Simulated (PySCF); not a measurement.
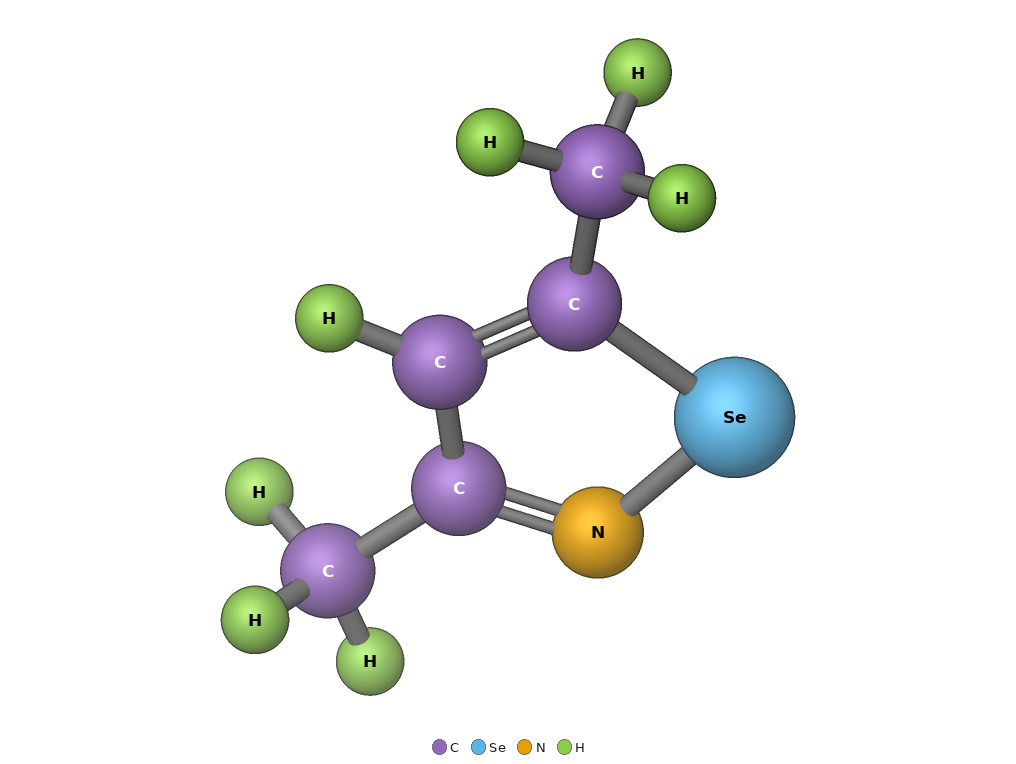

The computed structure is the end point of a GFN2-xTB optimisation. No frequency run is at hand to confirm it as a minimum. Properties computed with ωB97X-D/def2-SVPD, gas phase (PySCF 2.14.0). Excitations: vertical, linear response.

Predict the main results.

The species is C₅H₇NSe (`Cc1cc(C)[se]n1`).
- dipole moment: 2.80 D
- HOMO energy (Kohn–Sham orbital): −8.59 eV
- LUMO energy (Kohn–Sham orbital): 0.85 eV
- HOMO–LUMO gap: 9.44 eV
- mean static polarisability: 89.7 bohr³
- lowest vertical singlet excitation: 4.99 eV
- its oscillator strength: 0.001
- brightest of the 8 lowest singlets: 5.21 eV
- its oscillator strength: 0.13

The geometry is semi-empirical. Around Se such bond lengths and angles can be off by a tenth of an ångström or more and by several degrees, and values that hang on the shape move with them.

Timing: the TDDFT wB97X-D/def2-SVPD run behind this (14 atoms in its input) took 77 s of wall time on one thread (processor not recorded).
